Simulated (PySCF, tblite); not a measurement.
# C₆F₄O₂: changes of charge

Wanted: changes of charge for C₆F₄O₂ (`O=C1C(F)=C(F)C(=O)C(F)=C1F`).

Programs: tblite 0.8.0 and PySCF 2.14.0, with routines of our own; each step states its level. All values are computed. Atoms count from 0.

## Step 1: The system as given

12 atoms, charge 0, multiplicity 1; geometry from: start built from the parent or by distance geometry.

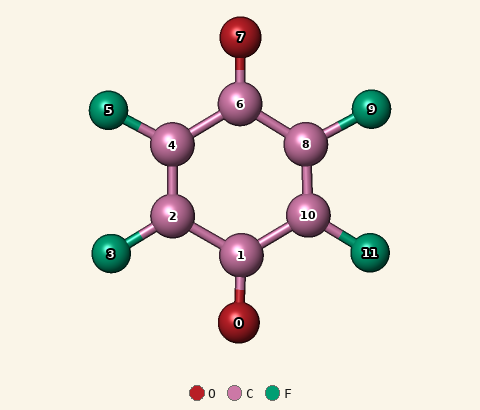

The starting geometry (oxygen red, carbon pink, fluorine teal).

## Step 2: Optimising the geometry with GFN2-xTB

What the job is given:

```
{"job": {"kind": "relax", "xc": "GFN2-xTB", "basis": "xTB"}, "charge": 0, "multiplicity": 1}
O      2.277400     1.352200    -0.015800
C      1.181300     0.745300    -0.028600
C      1.217900    -0.734900    -0.000100
F      2.406700    -1.352700    -0.027400
C      0.080500    -1.429600     0.013300
F      0.151200    -2.780200    -0.005000
C     -1.219000    -0.740500    -0.005300
O     -2.282100    -1.376000     0.015700
C     -1.208100     0.701500     0.002200
F     -2.401300     1.410300     0.011900
C     -0.102200     1.427700    -0.008800
F     -0.099700     2.775400    -0.004200
```

Launch:

```console
OMP_NUM_THREADS=1 python redox_run.py task.json out
```

One launch serves the whole session: the jobs run in the order shown.

The program printed:

```text
step      E/eV     max force
  0   -1082.59108    4.401
  1   -1082.73341    4.790
  2   -1082.92709    1.042
  3   -1082.95350    0.560
  4   -1082.99968    0.562
  5   -1083.01048    0.326
  6   -1083.01578    0.193
  7   -1083.01786    0.273
  8   -1083.01890    0.158
  9   -1083.01931    0.049
 10   -1083.01960    0.058
 11   -1083.01983    0.077
 12   -1083.02002    0.048
 13   -1083.02012    0.018
 14   -1083.02016    0.017
 15   -1083.02018    0.015
 16   -1083.02019    0.006
```

Along the way:

```
step  energy from step 0 (eV)  largest force (eV/Å)
   0                   0.0000                4.4008
   1                  -0.1423                4.7898
   2                  -0.3360                1.0417
   3                  -0.3624                0.5595
   4                  -0.4086                0.5618
   5                  -0.4194                0.3262
   6                  -0.4247                0.1934
   7                  -0.4268                0.2732
   8                  -0.4278                0.1581
   9                  -0.4282                0.0491
  10                  -0.4285                0.0581
  11                  -0.4288                0.0774
  12                  -0.4289                0.0483
  13                  -0.4290                0.0183
  14                  -0.4291                0.0169
  15                  -0.4291                0.0153
  16                  -0.4291                0.0063
```

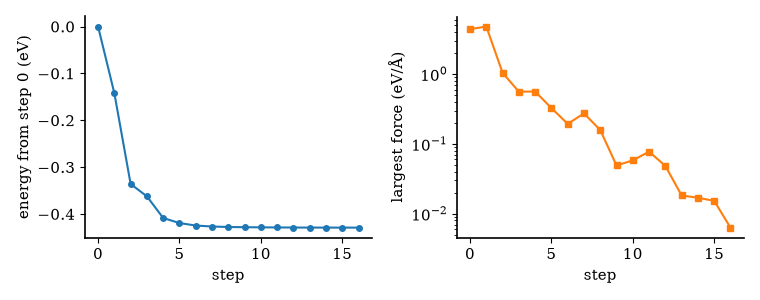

Energy and force, step by step.

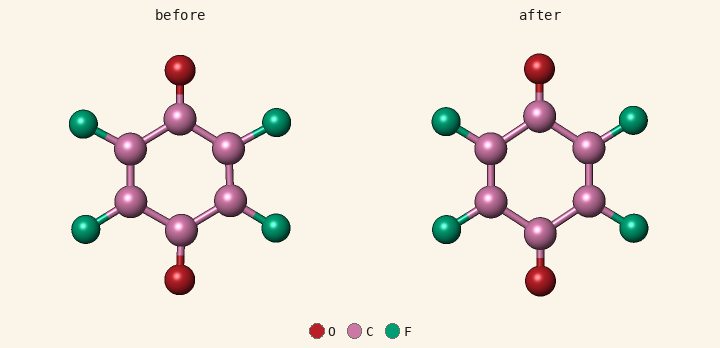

The geometry before (left) and after (right).

Distances of close pairs at the start and the end, largest changes first:

```
   bond  before (Å)  after (Å)  change (Å)
  C8–F9       1.388      1.328      -0.060
  O0–C1       1.253      1.202      -0.051
  C6–C8       1.442      1.488      +0.046
  C6–O7       1.239      1.202      -0.037
 C1–C10       1.454      1.489      +0.035
  C4–F5       1.353      1.328      -0.025
 C8–C10       1.323      1.346      +0.023
C10–F11       1.348      1.328      -0.020
```

The end geometry stands in the next job.

## Step 3: Vibrational analysis with GFN2-xTB

What the job is given:

```
{"job": {"kind": "ir", "xc": "GFN2-xTB", "basis": "xTB"}, "charge": 0, "multiplicity": 1}
O      2.298544     1.396672    -0.021872
C      1.271450     0.772789    -0.014398
C      1.222287    -0.715253    -0.012805
F      2.403946    -1.320572    -0.021241
C      0.072508    -1.414295    -0.002135
F      0.064839    -2.741951     0.001309
C     -1.270523    -0.772702     0.005896
O     -2.297686    -1.396445     0.012842
C     -1.221587     0.714978     0.003435
F     -2.403812     1.319150     0.010566
C     -0.072017     1.414276    -0.005723
F     -0.065552     2.741981    -0.007929
```

The program printed:

```text
mode    cm-1     km/mol
  1      60.3      0.91
  2     102.5      0.00
  3     110.6      0.00
  4     201.5     36.43
  5     239.4      0.00
  6     253.2      0.00
  7     258.8      0.20
  8     292.8     10.06
  9     339.9      0.00
 10     359.1     13.47
 11     393.6      0.00
 12     394.8      0.00
 13     431.0      0.00
 14     513.3      0.00
 15     555.9      0.00
 16     576.5     12.13
 17     704.6      2.69
 18     710.1      0.00
 19     765.5      0.00
 20     952.7    383.21
 21    1001.7      4.27
 22    1070.7      0.00
 23    1217.3      0.08
 24    1217.7      0.00
 25    1226.0    429.98
 26    1264.4      1.39
 27    1624.2    383.97
 28    1631.6      0.07
 29    1720.9    688.31
 30    1742.6      0.02
ZPE 131.190  H(298)-E 160.527  G(298)-E 40.816 kJ/mol  S 401.51 J/(mol K)
```

The strongest bands and the atoms that carry them (share of the mass-weighted mode):

```
cm⁻¹  km/mol                                atoms
 202    36.4  C8 11 %, C4 11 %, C10 11 %, C2 11 %
 293    10.1  F3 19 %, F9 19 %, F11 19 %, F5 19 %
 359    13.5                     O0 34 %, O7 34 %
 576    12.1  F11 13 %, F3 13 %, F5 13 %, F9 13 %
 953   383.2                     C1 27 %, C6 27 %
1226   430.0  C4 21 %, C8 21 %, C2 20 %, C10 20 %
1624   384.0  C4 25 %, C2 25 %, C8 24 %, C10 24 %
1721   688.3   C1 30 %, C6 30 %, O0 20 %, O7 20 %
```

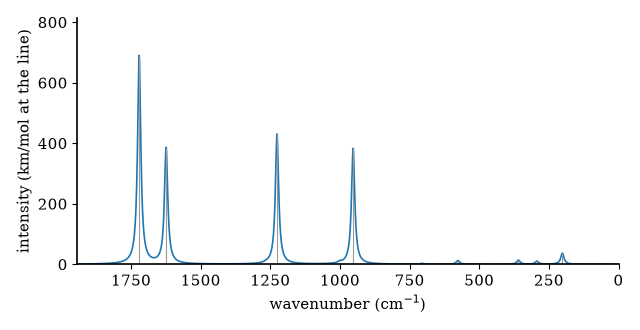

The infrared spectrum from these modes, unscaled. Lines are broadened to a width of 14 cm⁻¹ (Lorentzian).

## Step 4: Relaxing the molecule at PBE0-D3(BJ)/def2-SVP

Settings changed since step 3:

```diff
@@ -1,2 +1,2 @@
-{"job": {"kind": "ir", "xc": "GFN2-xTB", "basis": "xTB"}, "charge": 0, "multiplicity": 1}
+{"job": {"xc": "PBE0", "basis": "def2-SVP", "d3": "d3bj", "grid": 1, "kind": "geom"}, "charge": 0, "multiplicity": 1}
 O      2.298544     1.396672    -0.021872
```

The program printed:

```text
step   0  E = -776.99995908  max force = 0.020176
step   1  E = -776.99793413  max force = 0.017625
step   2  E = -777.00085757  max force = 0.008800
step   3  E = -777.00175361  max force = 0.007174
step   4  E = -777.00195537  max force = 0.003556
step   5  E = -777.00203743  max force = 0.000971
step   6  E = -777.00203864  max force = 0.001130
step   7  E = -777.00204732  max force = 0.000133
optimisation converged
```

It took 1.7 min on 1 thread of Arm Neoverse V2, shared host; peak memory 0.69 GiB.

The steps of the relaxation: (the energy doesn't fall at every step)

```
step  energy from step 0 (eV)  largest force component (eV/Å)
   0                   0.0000                          1.0375
   1                   0.0551                          0.9063
   2                  -0.0244                          0.4525
   3                  -0.0488                          0.3689
   4                  -0.0543                          0.1829
   5                  -0.0566                          0.0499
   6                  -0.0566                          0.0581
   7                  -0.0568                          0.0068
```

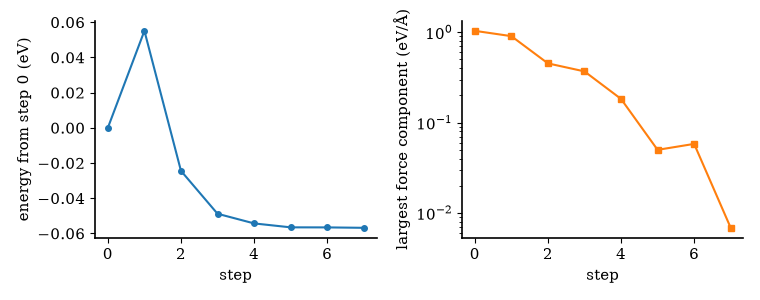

Energy and largest force along the relaxation.

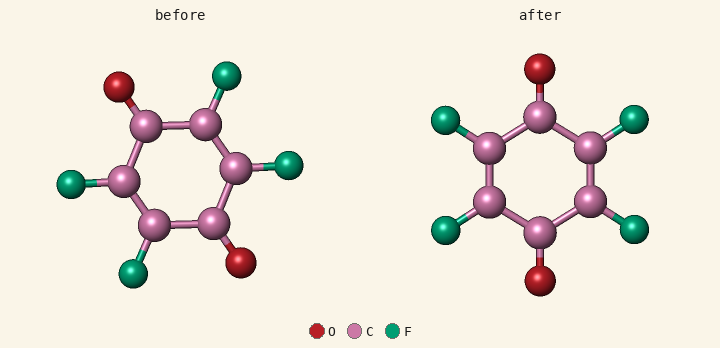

The geometry before (left) and after (right).

Close pairs (by a distance rule), those that changed most:

```
   bond  before (Å)  after (Å)  change (Å)
C10–F11       1.328      1.310      -0.018
  C2–F3       1.328      1.310      -0.018
  C4–F5       1.328      1.310      -0.018
  C8–F9       1.328      1.310      -0.018
  O0–C1       1.202      1.205      +0.003
  C6–O7       1.202      1.205      +0.003
  C1–C2       1.489      1.488      -0.001
 C1–C10       1.489      1.488      -0.001
```

The final coordinates are the input of the step that follows.

```
                         at the end point                value
  point group (found at 0.08 Å tolerance)                  D2h
rotational constants (GHz, main isotopes)  1.141, 1.003, 0.534
                        dipole moment (D)                 0.00
```

## Step 5: Harmonic vibrations (C6F4O2): PBE0-D3(BJ)/def2-SVP

What the job is given:

```
{"job": {"xc": "PBE0", "basis": "def2-SVP", "d3": "d3bj", "grid": 2, "kind": "hessian"}, "charge": 0, "multiplicity": 1}
O      2.652341    -0.154316    -0.040365
C      1.449230    -0.084576    -0.024469
C      0.598099    -1.304709    -0.010689
F      1.241610    -2.445410    -0.017616
C     -0.744692    -1.226376     0.009888
F     -1.515102    -2.285487     0.023689
C     -1.449197     0.084328     0.015675
O     -2.652289     0.153482     0.031396
C     -0.598060     1.304631     0.001969
F     -1.240192     2.446175     0.008932
C      0.744780     1.226146    -0.018522
F      1.515771     2.284768    -0.032251
```

The program printed:

```text
coarse grid: 13032 points
cycle   1  E = -776.4832787949  dE =  2.743e+00  |g| = 1.424e+00  |ddm| = 4.845e+00
cycle   2  E = -774.5652522913  dE =  1.918e+00  |g| = 3.450e+00  |ddm| = 7.075e+00
cycle   3  E = -776.8786185455  dE = -2.313e+00  |g| = 1.653e-01  |ddm| = 5.501e+00
cycle   4  E = -776.8787432895  dE = -1.247e-04  |g| = 1.658e-01  |ddm| = 3.861e-01
cycle   5  E = -776.8835425465  dE = -4.799e-03  |g| = 2.412e-02  |ddm| = 2.020e-01
cycle   6  E = -776.8836633592  dE = -1.208e-04  |g| = 5.444e-03  |ddm| = 2.609e-02
cycle   7  E = -776.8836686562  dE = -5.297e-06  |g| = 1.434e-03  |ddm| = 8.272e-03
final grid: 136080 points
cycle   8  E = -777.0021518386  dE =  9.138e-08  |g| = 1.576e-02  |ddm| = 4.740e-02
cycle   9  E = -777.0019604871  dE =  1.914e-04  |g| = 3.505e-02  |ddm| = 5.371e-02
cycle  10  E = -777.0021996394  dE = -2.392e-04  |g| = 9.030e-04  |ddm| = 3.922e-02
cycle  11  E = -777.0021997850  dE = -1.456e-07  |g| = 2.508e-04  |ddm| = 1.022e-03
cycle  12  E = -777.0021997944  dE = -9.341e-09  |g| = 9.020e-05  |ddm| = 3.522e-04
cycle  13  E = -777.0021997957  dE = -1.387e-09  |g| = 4.152e-05  |ddm| = 1.460e-04
cycle  14  E = -777.0021997961  dE = -3.538e-10  |g| = 1.641e-05  |ddm| = 6.160e-05
cycle  15  E = -777.0021997962  dE = -6.253e-11  |g| = 1.501e-06  |ddm| = 2.052e-05
converged SCF energy = -777.0021997962

mode    cm-1
  1    -172.1
  2      84.2
  3     108.6
  4     221.7
  5     267.6
  6     282.1
  7     291.2
  8     313.9
  9     366.1
 10     369.0
 11     374.4
 12     410.7
 13     426.8
 14     558.3
 15     576.4
 16     583.8
 17     616.4
 18     755.1
 19     831.6
 20    1048.5
 21    1083.6
 22    1174.1
 23    1320.7
 24    1402.7
 25    1408.1
 26    1445.7
 27    1766.4
 28    1813.6
 29    1839.4
 30    1845.0
ZPE 142.101  H(298)-E 170.164  G(298)-E 53.240 kJ/mol  S 392.17 J/(mol K)
```

It took 11 min on 1 thread of Arm Neoverse V2, shared host; peak memory 2.5 GiB.

Zero-point energy 142.10 kJ/mol (xTB gave 131.19). The log holds an imaginary mode, so this geometry is no minimum and the value is not that of one.

## Step 6: Optimising the geometry at PBE0-D3(BJ)/def2-SVP

What the job is given:

```
{"job": {"xc": "PBE0", "basis": "def2-SVP", "d3": "d3bj", "grid": 1, "kind": "geom"}, "charge": 0, "multiplicity": 1}
O      2.654114    -0.153962     0.109390
C      1.449719    -0.084429     0.032072
C      0.596000    -1.304658    -0.146992
F      1.239930    -2.445380    -0.115891
C     -0.742563    -1.225716     0.146219
F     -1.513401    -2.285039     0.122061
C     -1.449678     0.084176    -0.040878
O     -2.654043     0.153113    -0.118593
C     -0.595977     1.304575     0.138273
F     -1.238527     2.446141     0.107089
C      0.742655     1.225501    -0.154612
F      1.514072     2.284332    -0.130453
```

The program printed:

```text
step   0  E = -776.98472738  max force = 0.044706
step   1  E = -776.95371113  max force = 0.122824
step   2  E = -776.98561702  max force = 0.053599
step   3  E = -776.99384000  max force = 0.027365
step   4  E = -777.00084828  max force = 0.007207
step   5  E = -777.00028579  max force = 0.008184
step   6  E = -777.00184313  max force = 0.002152
step   7  E = -777.00211650  max force = 0.001241
step   8  E = -777.00220158  max force = 0.002622
step   9  E = -777.00224283  max force = 0.002049
step  10  E = -777.00225601  max force = 0.000741
step  11  E = -777.00226642  max force = 0.000285
optimisation converged
```

It took 2.5 min on 1 thread of Arm Neoverse V2, shared host; peak memory 0.69 GiB.

Along the way: (the energy doesn't fall at every step)

```
step  energy from step 0 (eV)  largest force component (eV/Å)
   0                   0.0000                          2.2989
   1                   0.8440                          6.3159
   2                  -0.0242                          2.7562
   3                  -0.2480                          1.4072
   4                  -0.4387                          0.3706
   5                  -0.4234                          0.4208
   6                  -0.4657                          0.1107
   7                  -0.4732                          0.0638
   8                  -0.4755                          0.1348
   9                  -0.4766                          0.1054
  10                  -0.4770                          0.0381
  11                  -0.4773                          0.0147
```

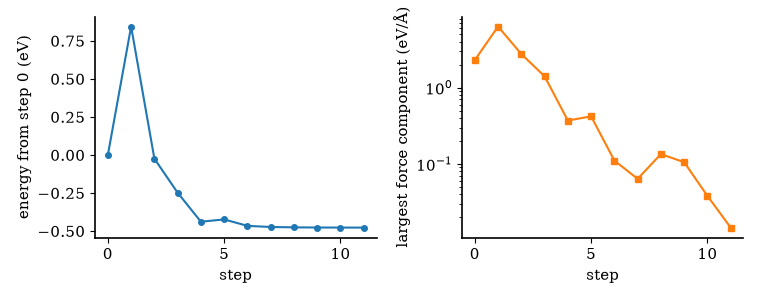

Energy and force, step by step.

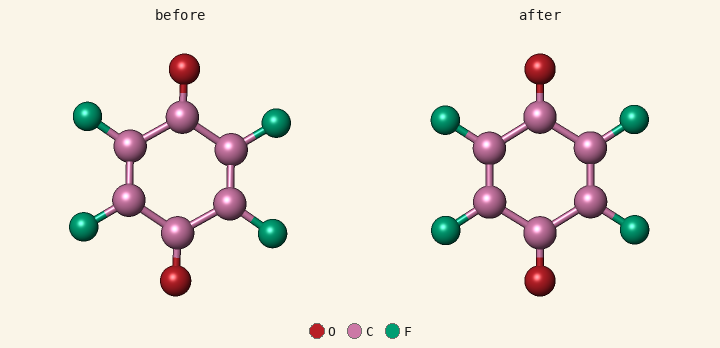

The geometry before (left) and after (right).

Distances of close pairs at the start and the end, largest changes first:

```
  bond  before (Å)  after (Å)  change (Å)
C8–C10       1.373      1.345      -0.027
 C2–C4       1.373      1.345      -0.027
 C4–C6       1.500      1.487      -0.013
C1–C10       1.500      1.487      -0.013
 C6–C8       1.500      1.487      -0.013
 C1–C2       1.500      1.487      -0.013
 O0–C1       1.209      1.205      -0.004
 C6–O7       1.209      1.205      -0.004
```

The end geometry stands in the next job.

```
                         at the end point                value
  point group (found at 0.08 Å tolerance)                  C2h
rotational constants (GHz, main isotopes)  1.142, 1.003, 0.535
                        dipole moment (D)                 0.00
```

## Step 7: Harmonic vibrations (C6F4O2): PBE0-D3(BJ)/def2-SVP

What the job is given:

```
{"job": {"xc": "PBE0", "basis": "def2-SVP", "d3": "d3bj", "grid": 2, "kind": "hessian"}, "charge": 0, "multiplicity": 1}
O      2.654265    -0.050614     0.032552
C      1.449790    -0.027078    -0.006435
C      0.647801    -1.278751    -0.044455
F      1.335176    -2.393556    -0.064130
C     -0.694631    -1.253678     0.039557
F     -1.422649    -2.342299     0.062991
C     -1.449440     0.026995    -0.002413
O     -2.653906     0.049455    -0.041979
C     -0.647379     1.278673     0.035812
F     -1.334545     2.393606     0.055732
C      0.695040     1.253587    -0.048311
F      1.422759     2.342394    -0.071245
```

The program printed:

```text
coarse grid: 13032 points
cycle   1  E = -776.4836582970  dE =  2.745e+00  |g| = 1.422e+00  |ddm| = 4.913e+00
cycle   2  E = -774.5566284467  dE =  1.927e+00  |g| = 3.453e+00  |ddm| = 1.064e+01
cycle   3  E = -776.8775603374  dE = -2.321e+00  |g| = 1.677e-01  |ddm| = 7.752e+00
cycle   4  E = -776.8777466796  dE = -1.863e-04  |g| = 1.675e-01  |ddm| = 4.214e-01
cycle   5  E = -776.8826395590  dE = -4.893e-03  |g| = 2.438e-02  |ddm| = 2.528e-01
cycle   6  E = -776.8827630781  dE = -1.235e-04  |g| = 5.550e-03  |ddm| = 9.414e-02
cycle   7  E = -776.8827685867  dE = -5.509e-06  |g| = 1.469e-03  |ddm| = 8.354e-03
final grid: 136080 points
cycle   8  E = -777.0023345690  dE =  1.451e-07  |g| = 1.582e-02  |ddm| = 1.237e-01
cycle   9  E = -777.0021429948  dE =  1.916e-04  |g| = 3.511e-02  |ddm| = 9.471e-02
cycle  10  E = -777.0023825269  dE = -2.395e-04  |g| = 9.841e-04  |ddm| = 6.723e-02
cycle  11  E = -777.0023827015  dE = -1.746e-07  |g| = 2.457e-04  |ddm| = 1.404e-03
cycle  12  E = -777.0023827107  dE = -9.227e-09  |g| = 7.786e-05  |ddm| = 1.273e-03
cycle  13  E = -777.0023827119  dE = -1.164e-09  |g| = 1.963e-05  |ddm| = 2.100e-04
cycle  14  E = -777.0023827120  dE = -5.934e-11  |g| = 1.092e-05  |ddm| = 3.836e-05
cycle  15  E = -777.0023827120  dE = -2.433e-11  |g| = 2.495e-06  |ddm| = 1.939e-05
converged SCF energy = -777.0023827120

mode    cm-1
  1      89.5
  2     114.8
  3     129.1
  4     223.6
  5     268.3
  6     283.7
  7     291.2
  8     314.7
  9     365.4
 10     374.3
 11     417.6
 12     427.5
 13     499.0
 14     562.2
 15     615.4
 16     629.7
 17     758.8
 18     769.4
 19     833.4
 20    1048.9
 21    1085.4
 22    1175.0
 23    1321.0
 24    1409.8
 25    1412.3
 26    1448.3
 27    1765.9
 28    1814.4
 29    1842.6
 30    1845.5
ZPE 144.369  H(298)-E 171.929  G(298)-E 53.878 kJ/mol  S 395.94 J/(mol K)
```

Run time: 10 min. Hardware: 1 thread of Arm Neoverse V2, shared host; peak memory 2.5 GiB.

Zero-point energy 144.37 kJ/mol (xTB gave 131.19).

(Part 1 of 3 ends here.)
